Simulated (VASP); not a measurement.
# 1T-ZrS2 monolayer and its bilayer, part 6 of 6

Aim: relax 1T-ZrS2 monolayer, place its levels against the vacuum, then find how two sheets stack and bind.

VASP 6.6.1, plane waves and PAW; the level of theory is named at each step.

So far. Step 12 (A rigid stacking): Energy at zero smearing: -44.57202 eV. Step 13 (Relaxing the bilayer): The run ended after 20 ionic steps, 0.016 eV below its first step, once the forces on the free atoms met EDIFFG = -0.015.

## (14) Levels and bands of the bilayer

Level of this step: PBE with D3(BJ); plane waves and PAW (Zr_sv, S) (VASP).

The same static run as for one sheet shows what the neighbour does to the levels.

Contents of INCAR:

```
SYSTEM = ZrS2
PREC = Normal
ENCUT = 350
EDIFF = 1E-06
NELM = 120
ISMEAR = 0
SIGMA = 0.03
LREAL = .FALSE.
ALGO = Fast
GGA = PE
IVDW = 12
NBANDS = 30
LASPH = .TRUE.
LORBIT = 11
LWAVE = .FALSE.
LCHARG = .FALSE.
KPAR = 4
IDIPOL = 3
LDIPOL = .TRUE.
DIPOL = 0.5 0.5 0.5
LVHAR = .TRUE.
LVACPOTAV = .TRUE.
NEDOS = 1500
```

Contents of POSCAR:

```
ZrS2
1.0
    3.6424902635      0.0000000000      0.0000000000
   -1.8212451317      3.1544891012      0.0000000000
    0.0000000000      0.0000000000     25.9492749216
Zr S
2 4
Direct
    0.0000000000      0.0000000000      0.3894910850
    0.0000000000      0.0000000000      0.6105089150
    0.3333333300      0.6666666700      0.3331096851
    0.6666666700      0.3333333300      0.4457013416
    0.3333333300      0.6666666700      0.5542986584
    0.6666666700      0.3333333300      0.6668903149
```

Contents of KPOINTS:

```
Automatic mesh
0
Gamma
9 9 1
0 0 0
```

Contents of KPOINTS_OPT:

```
Line mode
14
Line-mode
Reciprocal
  0.00000000   0.00000000   0.00000000 GAMMA
  0.50000000   0.00000000   0.00000000 M

  0.50000000   0.00000000   0.00000000 M
  0.33333333   0.33333333   0.00000000 K

  0.33333333   0.33333333   0.00000000 K
  0.00000000   0.00000000   0.00000000 GAMMA
```

Potentials, in the order of the species: Zr_sv and S (PBE family, release 64).

Started as:

```
> mpirun -np 4 vasp_std
```

Log:

```text
[... set-up lines as in an earlier step ...]
 entering main loop
       N       E                     dE             d eps       ncg     rms          rms(c)
DAV:   1     0.339177620138E+03    0.33918E+03   -0.18589E+04   872   0.986E+02
DAV:   2    -0.818442278604E+01   -0.34736E+03   -0.33799E+03   972   0.282E+02
DAV:   3    -0.443610514452E+02   -0.36177E+02   -0.35759E+02  1080   0.790E+01
DAV:   4    -0.468816009562E+02   -0.25205E+01   -0.25152E+01  1168   0.194E+01
DAV:   5    -0.469728432409E+02   -0.91242E-01   -0.91214E-01  1050   0.289E+00    0.229E+01
RMM:   6    -0.426636608055E+02    0.43092E+01   -0.12097E+01   852   0.141E+01    0.110E+01
RMM:   7    -0.429169047797E+02   -0.25324E+00   -0.74417E+00  1006   0.922E+00    0.489E+00
RMM:   8    -0.429960768901E+02   -0.79172E-01   -0.30111E+00   837   0.775E+00    0.315E+00
RMM:   9    -0.427697881242E+02    0.22629E+00   -0.98355E-01   942   0.497E+00    0.103E+00
RMM:  10    -0.427916128994E+02   -0.21825E-01   -0.29414E-01  1199   0.188E+00    0.875E-01
RMM:  11    -0.427957609100E+02   -0.41480E-02   -0.75842E-02  1260   0.896E-01    0.893E-01
RMM:  12    -0.427986563899E+02   -0.28955E-02   -0.34285E-02  1280   0.551E-01    0.109E+00
RMM:  13    -0.427991789385E+02   -0.52255E-03   -0.17357E-01  1349   0.192E+00    0.108E+00
RMM:  14    -0.428033321113E+02   -0.41532E-02   -0.13448E-02  1194   0.457E-01    0.128E+00
RMM:  15    -0.428020711265E+02    0.12610E-02   -0.12158E-03  1096   0.175E-01    0.122E+00
RMM:  16    -0.427900212664E+02    0.12050E-01   -0.50561E-02  1372   0.969E-01    0.120E-01
RMM:  17    -0.427905088659E+02   -0.48760E-03   -0.59732E-03  1237   0.281E-01    0.132E-01
RMM:  18    -0.427905460893E+02   -0.37223E-04   -0.64043E-04  1124   0.123E-01    0.714E-02
RMM:  19    -0.427907216816E+02   -0.17559E-03   -0.75677E-04  1138   0.114E-01    0.953E-02
RMM:  20    -0.427907935463E+02   -0.71865E-04   -0.16856E-04  1118   0.690E-02    0.508E-02
RMM:  21    -0.427908310773E+02   -0.37531E-04   -0.12578E-04  1221   0.409E-02    0.439E-02
RMM:  22    -0.427908496418E+02   -0.18565E-04   -0.90079E-05  1165   0.325E-02    0.164E-02
RMM:  23    -0.427908699056E+02   -0.20264E-04   -0.43580E-05  1123   0.218E-02    0.192E-02
RMM:  24    -0.427908763182E+02   -0.64126E-05   -0.13935E-05  1093   0.176E-02    0.851E-03
RMM:  25    -0.427908816295E+02   -0.53113E-05   -0.70350E-06   930   0.117E-02    0.263E-03
RMM:  26    -0.427908858995E+02   -0.42700E-05   -0.68935E-06   916   0.112E-02    0.789E-03
RMM:  27    -0.427908896939E+02   -0.37944E-05   -0.12169E-06   592   0.647E-03    0.570E-03
RMM:  28    -0.427908909739E+02   -0.12800E-05   -0.57306E-07   485   0.407E-03    0.423E-03
RMM:  29    -0.427908928689E+02   -0.18949E-05   -0.14949E-06   575   0.583E-03    0.922E-04
RMM:  30    -0.427908936492E+02   -0.78027E-06   -0.10223E-06   523   0.425E-03
 [... a notice as in an earlier step ...]

   1 F= -.44598149E+02 E0= -.44598149E+02  d E =-.275628E-15
 Start KPOINTS_OPT (optional k-point list driver)
k-point batch [1-12\42]
       N       E                     dE             ncg
DAV:   1    -0.428753286844E+04   -0.98571E+04      912
DAV:   2    -0.823433178869E+04   -0.39468E+04      926
DAV:   3    -0.868034623100E+04   -0.44601E+03     1104
DAV:   4    -0.871623888909E+04   -0.35893E+02     1086
DAV:   5    -0.871745419645E+04   -0.12153E+01     1022
DAV:   6    -0.871748143147E+04   -0.27235E-01     1024
DAV:   7    -0.871748250537E+04   -0.10739E-02     1096
DAV:   8    -0.871748255351E+04   -0.48145E-04     1016
DAV:   9    -0.871748255547E+04   -0.19519E-05      634
DAV:  10    -0.871748255561E+04   -0.14823E-06      546
[...]
k-point batch [37-42\42]
       N       E                     dE             ncg
DAV:   1     0.401326881622E+04   -0.29934E+04      464
DAV:   2     0.211256394532E+04   -0.19007E+04      452
DAV:   3     0.190582420625E+04   -0.20674E+03      536
DAV:   4     0.188720164388E+04   -0.18623E+02      570
DAV:   5     0.188669981672E+04   -0.50183E+00      502
DAV:   6     0.188668961154E+04   -0.10205E-01      490
DAV:   7     0.188668907527E+04   -0.53627E-03      588
DAV:   8     0.188668906248E+04   -0.12792E-04      474
DAV:   9     0.188668906195E+04   -0.52576E-06      308
```

Run time: 57 s. Hardware: 4 MPI ranks of AMD EPYC 7R43, shared host; peak memory 0.95 GiB; 3.5 min of CPU time.

Parts of OUTCAR (step 14):

```text
   NELECT =      48.0000    total number of electrons

 E-fermi :  -1.2210

 k-point     1 :       0.0000    0.0000    0.0000
  band No.  band energies     occupation
    ...
     20      -1.7121      2.00000
     21      -1.4785      2.00000
     22      -1.4785      2.00000
     23      -1.3799      2.00000
     24      -1.3799      2.00000
     25       0.2653      0.00000
     26       0.2653      0.00000
     27       0.2907      0.00000
     28       0.2907      0.00000
     29       1.0883      0.00000
    ...

 Edisp (eV)   -1.80726

  Total      -0.24742    -0.24742    -0.23573    -0.00000     0.00000    -0.00000
  in kB      -1.32951    -1.32951    -1.26669    -0.00000     0.00000    -0.00000
  external pressure =       -1.31 kB  Pullay stress =        0.00 kB

 POSITION                                       TOTAL-FORCE (eV/Angst)
 -----------------------------------------------------------------------------------
      0.00000      0.00000     10.10701        -0.000000      0.000000     -0.012791
      0.00000      0.00000     15.84226        -0.000000      0.000000      0.012791
     -0.00000      2.10299      8.64395         0.000000      0.000000      0.006554
      1.82125      1.05150     11.56563        -0.000000      0.000000      0.001956
     -0.00000      2.10299     14.38365        -0.000000      0.000000     -0.001956
      1.82125      1.05150     17.30532         0.000000      0.000000     -0.006554
 -----------------------------------------------------------------------------------
    total drift:                               -0.000000      0.000000     -0.000000

  FREE ENERGIE OF THE ION-ELECTRON SYSTEM (eV)
  ---------------------------------------------------
  free  energy   TOTEN  =       -44.5981492713 eV

  energy  without entropy=      -44.5981492713  energy(sigma->0) =      -44.59814927

 vacuum level on the upper side and lower side of the slab         4.991         4.991

[... 9 parts as in an earlier step ...]

[... 9 further parts left out ...]
```

This step gave:

- electronic cycles: 30
- Fermi energy: -1.221 eV
- least gap on mesh and path: 1.009 eV
- least direct gap on mesh and path: 1.645 eV
- vacuum levels: 4.991, 4.991 eV
- ionisation potentials of the upper and lower face: 6.371, 6.371 eV
- electron affinities of the upper and lower face: 5.362, 5.362 eV

The electronic bands at the labelled points (eV, zero at the valence-band top; v1 is the highest filled band, c1 the lowest empty one):

| point | v4 | v3 | v2 | v1 | c1 | c2 | c3 | c4 |
| --- | --- | --- | --- | --- | --- | --- | --- | --- |
| Γ | -0.10 | -0.10 | 0.00 | 0.00 | 1.65 | 1.65 | 1.67 | 1.67 |
| M | -1.54 | -1.06 | -0.91 | -0.88 | 1.01 | 1.11 | 3.43 | 3.44 |
| K | -1.82 | -1.80 | -1.80 | -1.46 | 2.39 | 2.46 | 3.03 | 3.03 |
| Γ | -0.10 | -0.10 | 0.00 | 0.00 | 1.65 | 1.65 | 1.67 | 1.67 |

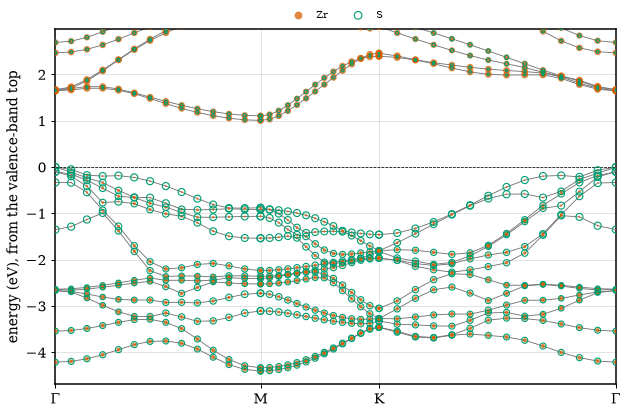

Electronic bands along the path; dots are coloured as in the legend, and their area grows with the weight.

The planar average of the electrostatic potential oscillates, so the rows of the table below give means over windows of 2.5 Å about each position, cut where the curve ends. Its maxima inside the range that stand out by 2 % of the span (Å: eV): 9.3: -6.59, 10.9: -6.71, 13.0: 5.25, 15.0: -6.71, 16.7: -6.59. Its minima: 8.8: -9.86, 10.1: -13.9, 11.5: -9.96, 14.5: -9.96, 15.9: -13.9, 17.2: -9.86.

Zero at the Fermi level. Planar average of the electrostatic potential against height; means over each step:

| height (Å) | planar average of the electrostatic potential (eV) |
| --- | --- |
| 0.0 | 6.21 |
| 2.5 | 6.21 |
| 5.0 | 6.21 |
| 7.5 | 1.87 |
| 10.0 | -9.66 |
| 12.5 | -0.181 |
| 15.0 | -9.17 |
| 17.5 | -3.56 |
| 20.0 | 6.16 |
| 22.5 | 6.21 |
| 25.0 | 6.21 |

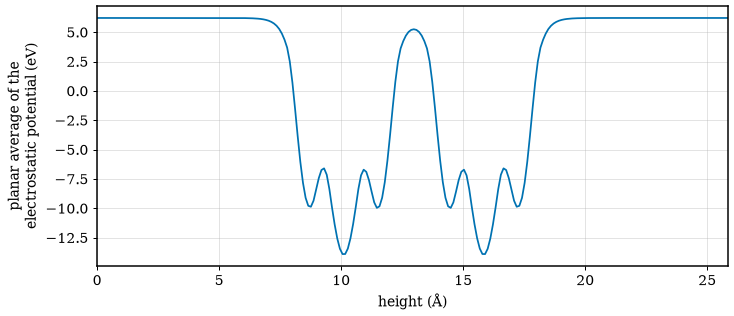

Planar average of the electrostatic potential, plotted against height.

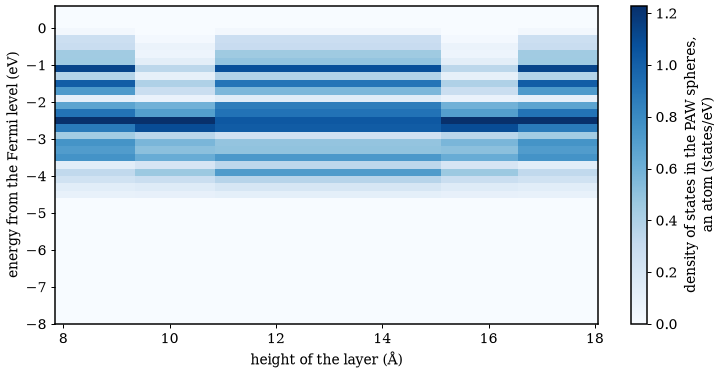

Density of states in the PAW spheres, an atom over height of the layer and energy from the Fermi level.

The map of layer states is cut here 0.5 eV above the Fermi level, so it leaves out the states above that.

The vacuum level lies 6.37 eV above the highest filled level at the upper face; both faces agree, as the slab has next to no dipole.

The program found no field-free point at its default tolerance, but its printed level agrees with the flat part of the planar average.

## (15) Derived quantities

This step: monolayer and bilayer, PBE + D3(BJ); plane waves and PAW (VASP 6.6.1).

Derived from the runs above.

This step gave:

```
polarisability per area of the slab or monolayer : 0.3770 Å
gap with spin orbit                              : 1.036 eV
binding energy                                   : -24.22 meV/Å²
interlayer gap                                   : 2.818 Å
bilayer gap                                      : 1.009 eV
bilayer level below vacuum                       : 6.371 eV
lattice a                                        : 3.642 Å
lattice b                                        : 3.642 Å
thickness                                        : 2.925 Å
monolayer gap                                    : 1.079 eV
ionisation potential at the upper face           : 6.380 eV
```

VASP counts both for electrons: a positive EFIELD is a field along -c, and a positive dipole, in electrons times A, points along -c. Field, by row:

| EFIELD (eV/Å) | dipole along z of the monolayer (e Å) | energy change of the monolayer (eV) |
| --- | --- | --- |
| -0.1 | -0.03008 | -0.001505 |
| 0 | 0 | 0 |
| 0.1 | 0.03009 | -0.001505 |

Rigid sheets, 3.1 Å apart. Stackings, by row:

| stacking | energy above the lowest (meV/Å²) |
| --- | --- |
| same orientation, shift 0.00 0.00 | 0 |
| turned by 180 degrees, shift 0.33 0.67 | 0.8501 |
| same orientation, shift 0.67 0.33 | 1.656 |
| turned by 180 degrees, shift 0.00 0.00 | 7.563 |
| same orientation, shift 0.33 0.67 | 7.609 |

The polarisability is the slope of the dipole against the field, as a volume for each unit of area.

## (16) Summary of results

```yaml
lattice_a: 3.64 Å
monolayer_gap: 1.08 eV
gap_with_spin_orbit: 1.04 eV
binding_energy: -24.2 meV/Å²
interlayer_gap: 2.82 Å
bilayer_gap: 1.01 eV
polarisability_per_area_of_the_slab_or_monolayer: 0.377 Å
```

**Reading.** The monolayer relaxes to a = 3.642 Å and has a gap of 1.08 eV (1.04 eV with spin-orbit coupling). The ionisation potential is 6.38 eV at both faces. Of 5 rigid stackings the lowest has the upper sheet in the same orientation and shifted by (0.00, 0.00) in cell vectors, and the highest lies 7.6 meV/Å² above it. Relaxed, the sheets lie 2.82 Å apart and bind by 24.2 meV/Å². The next stacking lies close, and only the lowest was relaxed, so the order could change. The second sheet narrows the gap, to 1.01 eV. All runs are without spin polarisation. The bilayer keeps the monolayer's lattice, and only high-symmetry stackings were tried. Semilocal gaps are too small. Levels against the vacuum, binding and the bilayer's gap are without spin-orbit coupling.

[Lines on the potential files, build, host, timing and source positions are cut from VASP's logs without a mark.]

[Logs are printed without paths, hosts, clocks, repeated set-up lines and the standing remarks that a program may print on its own settings, such as how far it seeks lower states.]

[Hosts, paths, dates, database ids (printed as entryN), source tags and the programs' standing remarks are cut or masked in the printed files.]

[Runs that stopped without an error message from VASP are left out.]

[In band tables of VASP the shares of atoms and orbitals are scaled to a sum of 1 inside the atoms' spheres.]
